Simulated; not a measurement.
## Molecular dynamics of ZrCl₃F (part 1 of 2)

The run: molecular dynamics of ZrCl₃F. Method and program: RKS LDA/def2-SVP.

It belongs to a series of runs on one base structure; here: dynamics from the start.

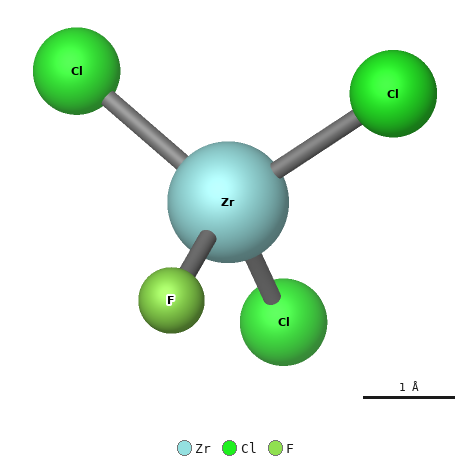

Figure 1. The input geometry (ball-and-stick view, seen at a tilt). Sticks mark near contacts.

## Input file
```yaml
crystal:
  periodic: [false, false, false]
  atoms:
    - { symbol: Zr, position_ang: [0.012577, 0.020865, 0.0089] }
    - { symbol: Cl, position_ang: [0.007429, 0.0126, 2.322856] }
    - { symbol: Cl, position_ang: [2.192749, 0.012354, -0.766513] }
    - { symbol: Cl, position_ang: [-1.084755, 1.904496, -0.766872] }
    - { symbol: F, position_ang: [-0.8711, -1.509715, -0.61607] }
basis:
  gaussian: { orbitals: def2-SVP }
hamiltonian:
  xc: lda
md:
  timestep: 1.0
  n_steps: 150
  ensemble: nve
  temperature: 400.0
  initial_velocities: maxwell_boltzmann
  seed: 326794
```

Run on 2 threads of AMD EPYC (Zen 3), 32 GiB of memory available, shared host.

Command:
```bash
dft run input.yaml --threads 2 --pin off --max-ram 3072MiB --backend cpu --events-out ev --progress --plain --runs-dir out
```

## What the program printed
```
Engine: dft, x86_64-unknown-linux-gnu
Functional definition: SPW92
  exchange = slater_x
  correlation = pw_c
1011 factors; their error is unknown
mean field evaluation 1: about -41416.9070 eV, gradient 3.5e1 eV
mean field evaluation 2: about -41392.9444 eV, gradient 1.3e2 eV
mean field evaluation 4: about -41418.8735 eV, gradient 6.3e0 eV
mean field evaluation 8: about -41418.9666 eV, gradient 1.6e-1 eV
mean field evaluation 16: about -41418.9170 eV, gradient 3.4e-5 eV
mean field -41418.91701877 eV, -1522.1171256897 hartree, gradient 3.4e-5 eV, S^2 0.000000; 0 other end points of the search recorded, 0 dependent functions left out
the calculation of the forces begins
reference -41418.91709289 eV, -1522.1171284134 hartree; 36, 36 occupied and 63, 63 virtual orbitals, 1011 factors
md step     0: t =     0.00 fs  T =   400.0 K  F+E_penalty+E_count = -41418.91701877 eV  E_kin = 0.155112 eV  conserved = -41418.76190678 eV  (26 SCF iters)
these checks for a lower state are left out or cut short: starts, cluster_reference, orbital_swaps, neighbouring_geometries, increment
1011 factors; their error is unknown
mean field -41418.91667280 eV, -1522.1171129754 hartree, gradient 1.9e-5 eV, S^2 0.000000; 0 other end points of the search recorded, 0 dependent functions left out
the calculation of the forces begins
reference -41418.91674693 eV, -1522.1171156995 hartree; 36, 36 occupied and 63, 63 virtual orbitals, 1011 factors
md step     1: t =     1.00 fs  T =   399.1 K  F+E_penalty+E_count = -41418.91667280 eV  E_kin = 0.154766 eV  conserved = -41418.76190720 eV  (29 SCF iters)
[... from here on the SCF iterations and repeated set-up lines of each step are left out, up to the last step ...]
md step     2: t =     2.00 fs  T =   396.6 K  F+E_penalty+E_count = -41418.91569873 eV  E_kin = 0.153793 eV  conserved = -41418.76190555 eV  (29 SCF iters)
md step     3: t =     3.00 fs  T =   392.6 K  F+E_penalty+E_count = -41418.91412618 eV  E_kin = 0.152224 eV  conserved = -41418.76190247 eV  (29 SCF iters)
md step     4: t =     4.00 fs  T =   387.1 K  F+E_penalty+E_count = -41418.91200686 eV  E_kin = 0.150109 eV  conserved = -41418.76189812 eV  (29 SCF iters)
md step     5: t =     5.00 fs  T =   380.4 K  F+E_penalty+E_count = -41418.90941217 eV  E_kin = 0.147519 eV  conserved = -41418.76189284 eV  (29 SCF iters)
md step     6: t =     6.00 fs  T =   372.7 K  F+E_penalty+E_count = -41418.90642888 eV  E_kin = 0.144542 eV  conserved = -41418.76188686 eV  (29 SCF iters)
md step     7: t =     7.00 fs  T =   364.3 K  F+E_penalty+E_count = -41418.90315470 eV  E_kin = 0.141274 eV  conserved = -41418.76188054 eV  (29 SCF iters)
md step     8: t =     8.00 fs  T =   355.4 K  F+E_penalty+E_count = -41418.89969294 eV  E_kin = 0.137819 eV  conserved = -41418.76187409 eV  (29 SCF iters)
md step     9: t =     9.00 fs  T =   346.3 K  F+E_penalty+E_count = -41418.89614783 eV  E_kin = 0.134280 eV  conserved = -41418.76186797 eV  (29 SCF iters)
md step    10: t =    10.00 fs  T =   337.2 K  F+E_penalty+E_count = -41418.89261901 eV  E_kin = 0.130757 eV  conserved = -41418.76186235 eV  (29 SCF iters)
md step    11: t =    11.00 fs  T =   328.4 K  F+E_penalty+E_count = -41418.88919735 eV  E_kin = 0.127340 eV  conserved = -41418.76185752 eV  (29 SCF iters)
md step    12: t =    12.00 fs  T =   320.0 K  F+E_penalty+E_count = -41418.88596080 eV  E_kin = 0.124107 eV  conserved = -41418.76185367 eV  (29 SCF iters)
md step    13: t =    13.00 fs  T =   312.3 K  F+E_penalty+E_count = -41418.88297118 eV  E_kin = 0.121120 eV  conserved = -41418.76185097 eV  (29 SCF iters)
md step    14: t =    14.00 fs  T =   305.4 K  F+E_penalty+E_count = -41418.88027177 eV  E_kin = 0.118422 eV  conserved = -41418.76184950 eV  (29 SCF iters)
md step    15: t =    15.00 fs  T =   299.2 K  F+E_penalty+E_count = -41418.87788594 eV  E_kin = 0.116037 eV  conserved = -41418.76184928 eV  (29 SCF iters)
md step    16: t =    16.00 fs  T =   293.9 K  F+E_penalty+E_count = -41418.87581673 eV  E_kin = 0.113966 eV  conserved = -41418.76185028 eV  (29 SCF iters)
md step    17: t =    17.00 fs  T =   289.3 K  F+E_penalty+E_count = -41418.87404756 eV  E_kin = 0.112195 eV  conserved = -41418.76185239 eV  (29 SCF iters)
md step    18: t =    18.00 fs  T =   285.4 K  F+E_penalty+E_count = -41418.87254395 eV  E_kin = 0.110688 eV  conserved = -41418.76185545 eV  (27 SCF iters)
md step    19: t =    19.00 fs  T =   282.1 K  F+E_penalty+E_count = -41418.87125619 eV  E_kin = 0.109397 eV  conserved = -41418.76185925 eV  (29 SCF iters)
md step    20: t =    20.00 fs  T =   279.2 K  F+E_penalty+E_count = -41418.87012293 eV  E_kin = 0.108259 eV  conserved = -41418.76186350 eV  (29 SCF iters)
md step    21: t =    21.00 fs  T =   276.5 K  F+E_penalty+E_count = -41418.86907546 eV  E_kin = 0.107208 eV  conserved = -41418.76186793 eV  (29 SCF iters)
md step    22: t =    22.00 fs  T =   273.8 K  F+E_penalty+E_count = -41418.86804247 eV  E_kin = 0.106170 eV  conserved = -41418.76187222 eV  (29 SCF iters)
md step    23: t =    23.00 fs  T =   271.0 K  F+E_penalty+E_count = -41418.86695495 eV  E_kin = 0.105079 eV  conserved = -41418.76187606 eV  (29 SCF iters)
md step    24: t =    24.00 fs  T =   267.9 K  F+E_penalty+E_count = -41418.86575106 eV  E_kin = 0.103872 eV  conserved = -41418.76187919 eV  (29 SCF iters)
md step    25: t =    25.00 fs  T =   264.3 K  F+E_penalty+E_count = -41418.86438042 eV  E_kin = 0.102499 eV  conserved = -41418.76188139 eV  (29 SCF iters)
md step    26: t =    26.00 fs  T =   260.3 K  F+E_penalty+E_count = -41418.86280764 eV  E_kin = 0.100925 eV  conserved = -41418.76188249 eV  (29 SCF iters)
md step    27: t =    27.00 fs  T =   255.6 K  F+E_penalty+E_count = -41418.86101464 eV  E_kin = 0.099132 eV  conserved = -41418.76188245 eV  (29 SCF iters)
md step    28: t =    28.00 fs  T =   250.5 K  F+E_penalty+E_count = -41418.85900155 eV  E_kin = 0.097120 eV  conserved = -41418.76188130 eV  (29 SCF iters)
md step    29: t =    29.00 fs  T =   244.7 K  F+E_penalty+E_count = -41418.85678599 eV  E_kin = 0.094907 eV  conserved = -41418.76187918 eV  (29 SCF iters)
md step    30: t =    30.00 fs  T =   238.6 K  F+E_penalty+E_count = -41418.85440061 eV  E_kin = 0.092524 eV  conserved = -41418.76187612 eV  (29 SCF iters)
md step    31: t =    31.00 fs  T =   232.1 K  F+E_penalty+E_count = -41418.85189009 eV  E_kin = 0.090017 eV  conserved = -41418.76187283 eV  (29 SCF iters)
md step    32: t =    32.00 fs  T =   225.5 K  F+E_penalty+E_count = -41418.84930507 eV  E_kin = 0.087436 eV  conserved = -41418.76186952 eV  (29 SCF iters)
md step    33: t =    33.00 fs  T =   218.8 K  F+E_penalty+E_count = -41418.84669705 eV  E_kin = 0.084831 eV  conserved = -41418.76186636 eV  (30 SCF iters)
md step    34: t =    34.00 fs  T =   212.1 K  F+E_penalty+E_count = -41418.84411340 eV  E_kin = 0.082249 eV  conserved = -41418.76186427 eV  (30 SCF iters)
md step    35: t =    35.00 fs  T =   205.6 K  F+E_penalty+E_count = -41418.84159006 eV  E_kin = 0.079727 eV  conserved = -41418.76186282 eV  (30 SCF iters)
md step    36: t =    36.00 fs  T =   199.3 K  F+E_penalty+E_count = -41418.83914954 eV  E_kin = 0.077287 eV  conserved = -41418.76186239 eV  (30 SCF iters)
md step    37: t =    37.00 fs  T =   193.2 K  F+E_penalty+E_count = -41418.83679719 eV  E_kin = 0.074934 eV  conserved = -41418.76186315 eV  (27 SCF iters)
md step    38: t =    38.00 fs  T =   187.4 K  F+E_penalty+E_count = -41418.83452043 eV  E_kin = 0.072655 eV  conserved = -41418.76186496 eV  (30 SCF iters)
md step    39: t =    39.00 fs  T =   181.6 K  F+E_penalty+E_count = -41418.83229024 eV  E_kin = 0.070422 eV  conserved = -41418.76186776 eV  (30 SCF iters)
md step    40: t =    40.00 fs  T =   175.9 K  F+E_penalty+E_count = -41418.83006360 eV  E_kin = 0.068193 eV  conserved = -41418.76187101 eV  (30 SCF iters)
md step    41: t =    41.00 fs  T =   170.0 K  F+E_penalty+E_count = -41418.82778858 eV  E_kin = 0.065914 eV  conserved = -41418.76187421 eV  (30 SCF iters)
md step    42: t =    42.00 fs  T =   163.8 K  F+E_penalty+E_count = -41418.82541024 eV  E_kin = 0.063533 eV  conserved = -41418.76187739 eV  (30 SCF iters)
md step    43: t =    43.00 fs  T =   157.3 K  F+E_penalty+E_count = -41418.82287568 eV  E_kin = 0.060996 eV  conserved = -41418.76188015 eV  (30 SCF iters)
md step    44: t =    44.00 fs  T =   150.2 K  F+E_penalty+E_count = -41418.82014006 eV  E_kin = 0.058258 eV  conserved = -41418.76188195 eV  (30 SCF iters)
md step    45: t =    45.00 fs  T =   142.6 K  F+E_penalty+E_count = -41418.81717203 eV  E_kin = 0.055290 eV  conserved = -41418.76188252 eV  (30 SCF iters)
md step    46: t =    46.00 fs  T =   134.3 K  F+E_penalty+E_count = -41418.81395784 eV  E_kin = 0.052076 eV  conserved = -41418.76188204 eV  (30 SCF iters)
md step    47: t =    47.00 fs  T =   125.4 K  F+E_penalty+E_count = -41418.81050292 eV  E_kin = 0.048623 eV  conserved = -41418.76188034 eV  (30 SCF iters)
md step    48: t =    48.00 fs  T =   115.9 K  F+E_penalty+E_count = -41418.80683331 eV  E_kin = 0.044956 eV  conserved = -41418.76187743 eV  (30 SCF iters)
md step    49: t =    49.00 fs  T =   106.0 K  F+E_penalty+E_count = -41418.80299478 eV  E_kin = 0.041121 eV  conserved = -41418.76187337 eV  (30 SCF iters)
md step    50: t =    50.00 fs  T =    95.9 K  F+E_penalty+E_count = -41418.79905102 eV  E_kin = 0.037182 eV  conserved = -41418.76186857 eV  (30 SCF iters)
md step    51: t =    51.00 fs  T =    85.7 K  F+E_penalty+E_count = -41418.79507956 eV  E_kin = 0.033217 eV  conserved = -41418.76186300 eV  (30 SCF iters)
md step    52: t =    52.00 fs  T =    75.6 K  F+E_penalty+E_count = -41418.79116853 eV  E_kin = 0.029311 eV  conserved = -41418.76185715 eV  (30 SCF iters)
md step    53: t =    53.00 fs  T =    65.9 K  F+E_penalty+E_count = -41418.78741119 eV  E_kin = 0.025560 eV  conserved = -41418.76185124 eV  (30 SCF iters)
md step    54: t =    54.00 fs  T =    56.9 K  F+E_penalty+E_count = -41418.78390134 eV  E_kin = 0.022056 eV  conserved = -41418.76184561 eV  (30 SCF iters)
md step    55: t =    55.00 fs  T =    48.7 K  F+E_penalty+E_count = -41418.78072832 eV  E_kin = 0.018888 eV  conserved = -41418.76184056 eV  (23 SCF iters)
md step    56: t =    56.00 fs  T =    41.6 K  F+E_penalty+E_count = -41418.77797240 eV  E_kin = 0.016136 eV  conserved = -41418.76183634 eV  (28 SCF iters)
md step    57: t =    57.00 fs  T =    35.8 K  F+E_penalty+E_count = -41418.77570076 eV  E_kin = 0.013868 eV  conserved = -41418.76183301 eV  (23 SCF iters)
md step    58: t =    58.00 fs  T =    31.3 K  F+E_penalty+E_count = -41418.77396462 eV  E_kin = 0.012134 eV  conserved = -41418.76183100 eV  (20 SCF iters)
md step    59: t =    59.00 fs  T =    28.3 K  F+E_penalty+E_count = -41418.77279625 eV  E_kin = 0.010966 eV  conserved = -41418.76183040 eV  (20 SCF iters)
md step    60: t =    60.00 fs  T =    26.8 K  F+E_penalty+E_count = -41418.77220736 eV  E_kin = 0.010376 eV  conserved = -41418.76183092 eV  (20 SCF iters)
md step    61: t =    61.00 fs  T =    26.7 K  F+E_penalty+E_count = -41418.77218942 eV  E_kin = 0.010357 eV  conserved = -41418.76183275 eV  (23 SCF iters)
md step    62: t =    62.00 fs  T =    28.1 K  F+E_penalty+E_count = -41418.77271331 eV  E_kin = 0.010878 eV  conserved = -41418.76183575 eV  (23 SCF iters)
md step    63: t =    63.00 fs  T =    30.7 K  F+E_penalty+E_count = -41418.77373114 eV  E_kin = 0.011891 eV  conserved = -41418.76183979 eV  (23 SCF iters)
md step    64: t =    64.00 fs  T =    34.4 K  F+E_penalty+E_count = -41418.77517857 eV  E_kin = 0.013334 eV  conserved = -41418.76184467 eV  (23 SCF iters)
md step    65: t =    65.00 fs  T =    39.0 K  F+E_penalty+E_count = -41418.77697778 eV  E_kin = 0.015128 eV  conserved = -41418.76184987 eV  (23 SCF iters)
md step    66: t =    66.00 fs  T =    44.3 K  F+E_penalty+E_count = -41418.77904253 eV  E_kin = 0.017187 eV  conserved = -41418.76185565 eV  (30 SCF iters)
md step    67: t =    67.00 fs  T =    50.1 K  F+E_penalty+E_count = -41418.78128095 eV  E_kin = 0.019420 eV  conserved = -41418.76186127 eV  (30 SCF iters)
md step    68: t =    68.00 fs  T =    56.1 K  F+E_penalty+E_count = -41418.78360215 eV  E_kin = 0.021735 eV  conserved = -41418.76186672 eV  (30 SCF iters)
md step    69: t =    69.00 fs  T =    62.0 K  F+E_penalty+E_count = -41418.78592011 eV  E_kin = 0.024049 eV  conserved = -41418.76187155 eV  (30 SCF iters)
md step    70: t =    70.00 fs  T =    67.8 K  F+E_penalty+E_count = -41418.78815903 eV  E_kin = 0.026284 eV  conserved = -41418.76187544 eV  (30 SCF iters)
md step    71: t =    71.00 fs  T =    73.2 K  F+E_penalty+E_count = -41418.79025764 eV  E_kin = 0.028379 eV  conserved = -41418.76187819 eV  (30 SCF iters)
md step    72: t =    72.00 fs  T =    78.1 K  F+E_penalty+E_count = -41418.79217271 eV  E_kin = 0.030293 eV  conserved = -41418.76187972 eV  (30 SCF iters)
md step    73: t =    73.00 fs  T =    82.5 K  F+E_penalty+E_count = -41418.79388129 eV  E_kin = 0.032001 eV  conserved = -41418.76188004 eV  (30 SCF iters)
md step    74: t =    74.00 fs  T =    86.4 K  F+E_penalty+E_count = -41418.79538136 eV  E_kin = 0.033502 eV  conserved = -41418.76187893 eV  (30 SCF iters)
md step    75: t =    75.00 fs  T =    89.8 K  F+E_penalty+E_count = -41418.79669174 eV  E_kin = 0.034815 eV  conserved = -41418.76187659 eV  (30 SCF iters)
md step    76: t =    76.00 fs  T =    92.8 K  F+E_penalty+E_count = -41418.79784992 eV  E_kin = 0.035976 eV  conserved = -41418.76187372 eV  (30 SCF iters)
md step    77: t =    77.00 fs  T =    95.5 K  F+E_penalty+E_count = -41418.79890658 eV  E_kin = 0.037037 eV  conserved = -41418.76186996 eV  (30 SCF iters)
md step    78: t =    78.00 fs  T =    98.1 K  F+E_penalty+E_count = -41418.79992262 eV  E_kin = 0.038057 eV  conserved = -41418.76186598 eV  (28 SCF iters)
md step    79: t =    79.00 fs  T =   100.8 K  F+E_penalty+E_count = -41418.80096189 eV  E_kin = 0.039100 eV  conserved = -41418.76186218 eV  (30 SCF iters)
md step    80: t =    80.00 fs  T =   103.7 K  F+E_penalty+E_count = -41418.80208513 eV  E_kin = 0.040226 eV  conserved = -41418.76185896 eV  (30 SCF iters)
md step    81: t =    81.00 fs  T =   107.0 K  F+E_penalty+E_count = -41418.80334426 eV  E_kin = 0.041487 eV  conserved = -41418.76185690 eV  (30 SCF iters)
md step    82: t =    82.00 fs  T =   110.7 K  F+E_penalty+E_count = -41418.80477622 eV  E_kin = 0.042921 eV  conserved = -41418.76185567 eV  (30 SCF iters)
md step    83: t =    83.00 fs  T =   114.9 K  F+E_penalty+E_count = -41418.80640125 eV  E_kin = 0.044545 eV  conserved = -41418.76185599 eV  (30 SCF iters)
md step    84: t =    84.00 fs  T =   119.6 K  F+E_penalty+E_count = -41418.80821879 eV  E_kin = 0.046362 eV  conserved = -41418.76185726 eV  (30 SCF iters)
md step    85: t =    85.00 fs  T =   124.7 K  F+E_penalty+E_count = -41418.81020980 eV  E_kin = 0.048350 eV  conserved = -41418.76185962 eV  (29 SCF iters)
md step    86: t =    86.00 fs  T =   130.2 K  F+E_penalty+E_count = -41418.81233770 eV  E_kin = 0.050475 eV  conserved = -41418.76186271 eV  (30 SCF iters)
md step    87: t =    87.00 fs  T =   135.9 K  F+E_penalty+E_count = -41418.81455300 eV  E_kin = 0.052687 eV  conserved = -41418.76186641 eV  (30 SCF iters)
md step    88: t =    88.00 fs  T =   141.6 K  F+E_penalty+E_count = -41418.81679792 eV  E_kin = 0.054928 eV  conserved = -41418.76187024 eV  (30 SCF iters)
md step    89: t =    89.00 fs  T =   147.3 K  F+E_penalty+E_count = -41418.81901269 eV  E_kin = 0.057139 eV  conserved = -41418.76187386 eV  (30 SCF iters)
md step    90: t =    90.00 fs  T =   152.8 K  F+E_penalty+E_count = -41418.82114125 eV  E_kin = 0.059264 eV  conserved = -41418.76187685 eV  (30 SCF iters)
md step    91: t =    91.00 fs  T =   158.0 K  F+E_penalty+E_count = -41418.82313691 eV  E_kin = 0.061258 eV  conserved = -41418.76187898 eV  (30 SCF iters)
md step    92: t =    92.00 fs  T =   162.7 K  F+E_penalty+E_count = -41418.82496667 eV  E_kin = 0.063086 eV  conserved = -41418.76188018 eV  (30 SCF iters)
md step    93: t =    93.00 fs  T =   166.9 K  F+E_penalty+E_count = -41418.82661369 eV  E_kin = 0.064734 eV  conserved = -41418.76187999 eV  (30 SCF iters)
md step    94: t =    94.00 fs  T =   170.7 K  F+E_penalty+E_count = -41418.82808017 eV  E_kin = 0.066201 eV  conserved = -41418.76187905 eV  (30 SCF iters)
md step    95: t =    95.00 fs  T =   174.1 K  F+E_penalty+E_count = -41418.82938496 eV  E_kin = 0.067508 eV  conserved = -41418.76187685 eV  (30 SCF iters)
md step    96: t =    96.00 fs  T =   177.1 K  F+E_penalty+E_count = -41418.83056401 eV  E_kin = 0.068690 eV  conserved = -41418.76187382 eV  (30 SCF iters)
md step    97: t =    97.00 fs  T =   180.0 K  F+E_penalty+E_count = -41418.83166640 eV  E_kin = 0.069796 eV  conserved = -41418.76187019 eV  (27 SCF iters)
md step    98: t =    98.00 fs  T =   182.8 K  F+E_penalty+E_count = -41418.83275078 eV  E_kin = 0.070885 eV  conserved = -41418.76186625 eV  (30 SCF iters)
md step    99: t =    99.00 fs  T =   185.7 K  F+E_penalty+E_count = -41418.83388089 eV  E_kin = 0.072019 eV  conserved = -41418.76186228 eV  (30 SCF iters)
md step   100: t =   100.00 fs  T =   188.9 K  F+E_penalty+E_count = -41418.83512098 eV  E_kin = 0.073262 eV  conserved = -41418.76185857 eV  (30 SCF iters)
md step   101: t =   101.00 fs  T =   192.6 K  F+E_penalty+E_count = -41418.83653122 eV  E_kin = 0.074676 eV  conserved = -41418.76185545 eV  (30 SCF iters)
md step   102: t =   102.00 fs  T =   196.8 K  F+E_penalty+E_count = -41418.83816325 eV  E_kin = 0.076310 eV  conserved = -41418.76185301 eV  (30 SCF iters)
md step   103: t =   103.00 fs  T =   201.7 K  F+E_penalty+E_count = -41418.84005679 eV  E_kin = 0.078205 eV  conserved = -41418.76185151 eV  (30 SCF iters)
md step   104: t =   104.00 fs  T =   207.3 K  F+E_penalty+E_count = -41418.84223659 eV  E_kin = 0.080386 eV  conserved = -41418.76185106 eV  (29 SCF iters)
md step   105: t =   105.00 fs  T =   213.7 K  F+E_penalty+E_count = -41418.84471048 eV  E_kin = 0.082859 eV  conserved = -41418.76185183 eV  (29 SCF iters)
md step   106: t =   106.00 fs  T =   220.8 K  F+E_penalty+E_count = -41418.84746783 eV  E_kin = 0.085614 eV  conserved = -41418.76185362 eV  (29 SCF iters)
md step   107: t =   107.00 fs  T =   228.5 K  F+E_penalty+E_count = -41418.85048014 eV  E_kin = 0.088624 eV  conserved = -41418.76185646 eV  (29 SCF iters)
md step   108: t =   108.00 fs  T =   236.8 K  F+E_penalty+E_count = -41418.85370149 eV  E_kin = 0.091841 eV  conserved = -41418.76186026 eV  (29 SCF iters)
md step   109: t =   109.00 fs  T =   245.5 K  F+E_penalty+E_count = -41418.85707034 eV  E_kin = 0.095206 eV  conserved = -41418.76186482 eV  (29 SCF iters)
md step   110: t =   110.00 fs  T =   254.4 K  F+E_penalty+E_count = -41418.86051267 eV  E_kin = 0.098642 eV  conserved = -41418.76187024 eV  (29 SCF iters)
md step   111: t =   111.00 fs  T =   263.2 K  F+E_penalty+E_count = -41418.86394418 eV  E_kin = 0.102068 eV  conserved = -41418.76187571 eV  (29 SCF iters)
md step   112: t =   112.00 fs  T =   271.8 K  F+E_penalty+E_count = -41418.86727601 eV  E_kin = 0.105395 eV  conserved = -41418.76188119 eV  (29 SCF iters)
md step   113: t =   113.00 fs  T =   279.9 K  F+E_penalty+E_count = -41418.87041835 eV  E_kin = 0.108532 eV  conserved = -41418.76188643 eV  (29 SCF iters)
md step   114: t =   114.00 fs  T =   287.3 K  F+E_penalty+E_count = -41418.87328528 eV  E_kin = 0.111394 eV  conserved = -41418.76189112 eV  (29 SCF iters)
md step   115: t =   115.00 fs  T =   293.7 K  F+E_penalty+E_count = -41418.87579976 eV  E_kin = 0.113905 eV  conserved = -41418.76189496 eV  (29 SCF iters)
```

The LDA/def2-SVP dynamics run behind this (5 atoms in its input) needed 2.6 min on 2 threads of AMD EPYC 7R43 (Zen 3). The machine was shared, and the program was a development build.
